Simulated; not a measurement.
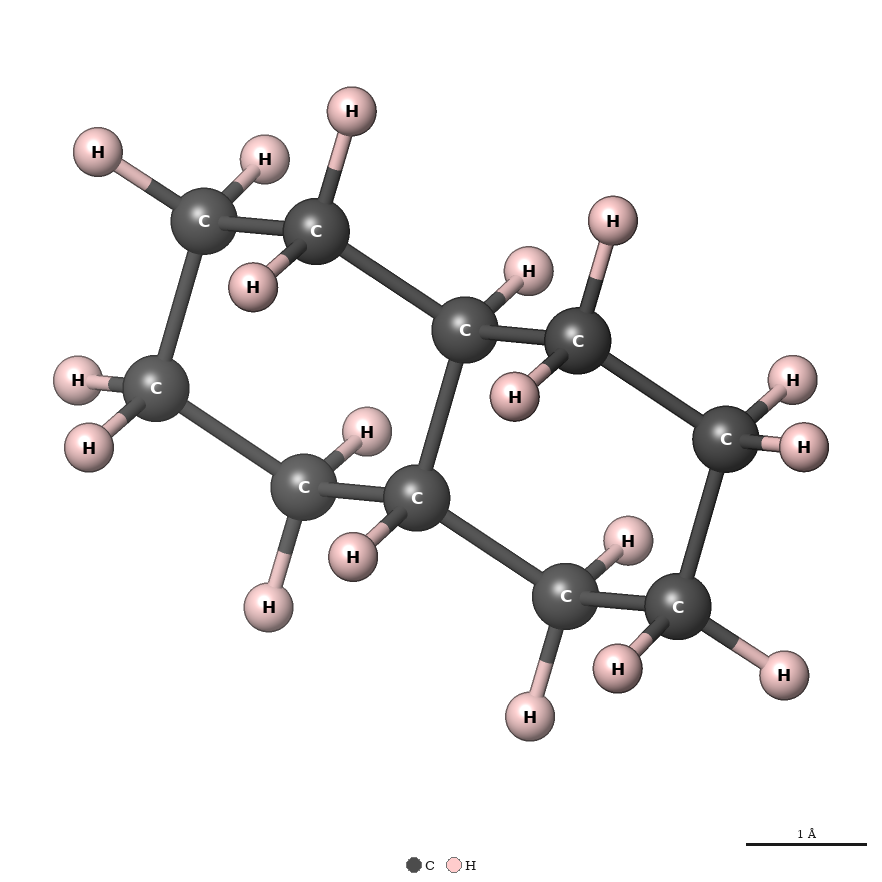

The structure as it stands in the input.

The calculation was set up as follows.

```yaml
crystal:
  periodic: [false, false, false]
  atoms:
    - {symbol: C, position_ang: [-0.954100, -2.447880, 0.125620]}
    - {symbol: C, position_ang: [-1.963960, -1.619330, -0.661540]}
    - {symbol: C, position_ang: [-1.912950, -0.160750, -0.218530]}
    - {symbol: C, position_ang: [-0.507850, 0.416160, -0.394020]}
    - {symbol: C, position_ang: [-0.450390, 1.878010, 0.050320]}
    - {symbol: C, position_ang: [0.953200, 2.447860, -0.127080]}
    - {symbol: C, position_ang: [1.964690, 1.619970, 0.659170]}
    - {symbol: C, position_ang: [1.912640, 0.160480, 0.219040]}
    - {symbol: C, position_ang: [0.507440, -0.415990, 0.395670]}
    - {symbol: C, position_ang: [0.450250, -1.878100, -0.048010]}
    - {symbol: H, position_ang: [-0.978400, -3.486360, -0.211840]}
    - {symbol: H, position_ang: [-1.222680, -2.434280, 1.184600]}
    - {symbol: H, position_ang: [-1.731190, -1.682320, -1.727170]}
    - {symbol: H, position_ang: [-2.970180, -2.018100, -0.515240]}
    - {symbol: H, position_ang: [-2.200880, -0.093110, 0.833540]}
    - {symbol: H, position_ang: [-2.627640, 0.429330, -0.797150]}
    - {symbol: H, position_ang: [-0.242330, 0.365590, -1.456600]}
    - {symbol: H, position_ang: [-1.166790, 2.466420, -0.527950]}
    - {symbol: H, position_ang: [-0.737640, 1.945580, 1.102630]}
    - {symbol: H, position_ang: [0.978530, 3.486630, 0.209360]}
    - {symbol: H, position_ang: [1.219470, 2.433080, -1.186610]}
    - {symbol: H, position_ang: [2.970690, 2.018080, 0.509030]}
    - {symbol: H, position_ang: [1.734920, 1.685880, 1.725360]}
    - {symbol: H, position_ang: [2.200560, 0.089750, -0.832960]}
    - {symbol: H, position_ang: [2.627060, -0.428620, 0.799080]}
    - {symbol: H, position_ang: [0.242400, -0.365020, 1.458410]}
    - {symbol: H, position_ang: [1.164730, -2.466640, 0.532410]}
    - {symbol: H, position_ang: [0.740400, -1.946340, -1.099560]}
basis:
  gaussian: {orbitals: def2-SVP}
hamiltonian: {xc: pbe, dispersion: d4}
relax: {f_tol: 0.03, max_steps: 200}
```

It was started with:

```sh
dft run in.yaml --threads 4 --pin off --events-out ev --progress --plain --max-ram 66560MiB --backend cuda --devices 0, --max-vram 37GiB
```

What the program printed (its end):

```
mean field -10642.39192563 eV, -391.1006895945 hartree, gradient 1.1e-5 eV, S^2 0.000000; 1 other end points of the search recorded, 0 dependent functions left out
the calculation of the forces begins
reference -10642.39196761 eV, -391.1006911373 hartree; 39, 39 occupied and 191, 191 virtual orbitals, 2624 factors
Total energy: -10643.18155021 eV, -391.1297077627 hartree
Atom 0 at    -0.960535    -2.478231     0.111197 Å, force     0.000376    -0.000600     0.001880 eV/Å
Atom 1 at    -1.992202    -1.637828    -0.651957 Å, force    -0.000446     0.000426    -0.001925 eV/Å
Atom 2 at    -1.931053    -0.164790    -0.231125 Å, force    -0.001525    -0.001062     0.000963 eV/Å
Atom 3 at    -0.520724     0.423829    -0.382846 Å, force    -0.000292     0.000660    -0.003377 eV/Å
Atom 4 at    -0.450856     1.898586     0.039922 Å, force     0.000355     0.001595     0.001300 eV/Å
Atom 5 at     0.960468     2.478205    -0.111365 Å, force    -0.000248     0.000578    -0.001858 eV/Å
Atom 6 at     1.992293     1.637897     0.651688 Å, force     0.000430    -0.000409     0.001887 eV/Å
Atom 7 at     1.931011     0.164757     0.231213 Å, force     0.001482     0.001068    -0.000941 eV/Å
Atom 8 at     0.520664    -0.423811     0.383060 Å, force     0.000338    -0.000661     0.003260 eV/Å
Atom 9 at     0.450827    -1.898584    -0.039679 Å, force    -0.000414    -0.001608    -0.001294 eV/Å
Atom 10 at    -0.985491    -3.533505    -0.234010 Å, force    -0.001384     0.000441    -0.000108 eV/Å
Atom 11 at    -1.232938    -2.497227     1.190805 Å, force     0.000343    -0.000401    -0.000378 eV/Å
Atom 12 at    -1.787633    -1.713364    -1.744005 Å, force    -0.000544     0.000100     0.000412 eV/Å
Atom 13 at    -3.014842    -2.042976    -0.498814 Å, force     0.000828    -0.001163     0.000120 eV/Å
Atom 14 at    -2.243136    -0.071988     0.834855 Å, force     0.000018     0.001432    -0.000762 eV/Å
Atom 15 at    -2.655938     0.439435    -0.818510 Å, force     0.000976     0.000105     0.000865 eV/Å
Atom 16 at    -0.245937     0.368886    -1.465231 Å, force     0.000023    -0.000286     0.001989 eV/Å
Atom 17 at    -1.182398     2.493591    -0.548622 Å, force     0.000138    -0.001093     0.000695 eV/Å
Atom 18 at    -0.771261     1.979688     1.104387 Å, force    -0.001232    -0.000330    -0.000999 eV/Å
Atom 19 at     0.985549     3.533531     0.233669 Å, force     0.001329    -0.000425     0.000176 eV/Å
Atom 20 at     1.232600     2.497028    -1.191046 Å, force    -0.000310     0.000393     0.000428 eV/Å
Atom 21 at     3.014910     2.042959     0.498157 Å, force    -0.000835     0.001155     0.000030 eV/Å
Atom 22 at     1.788028     1.713707     1.743771 Å, force     0.000507    -0.000139    -0.000345 eV/Å
Atom 23 at     2.243075     0.071674    -0.834746 Å, force    -0.000050    -0.001369     0.000699 eV/Å
Atom 24 at     2.655879    -0.439363     0.818726 Å, force    -0.000940    -0.000108    -0.000899 eV/Å
Atom 25 at     0.245912    -0.368816     1.465449 Å, force    -0.000041     0.000273    -0.001993 eV/Å
Atom 26 at     1.182188    -2.493593     0.549084 Å, force    -0.000060     0.001084    -0.000756 eV/Å
Atom 27 at     0.771539    -1.979716    -1.104047 Å, force     0.001178     0.000343     0.000928 eV/Å
Dipole moment:     0.000005    -0.000002    -0.000001 e Å
```

The calculation behind this (28 atoms in its input) took 11 s of wall time on one NVIDIA H100 GPU, with 4 threads of AMD EPYC 7R13. The host and GPU were shared with other jobs. The program was a development build.
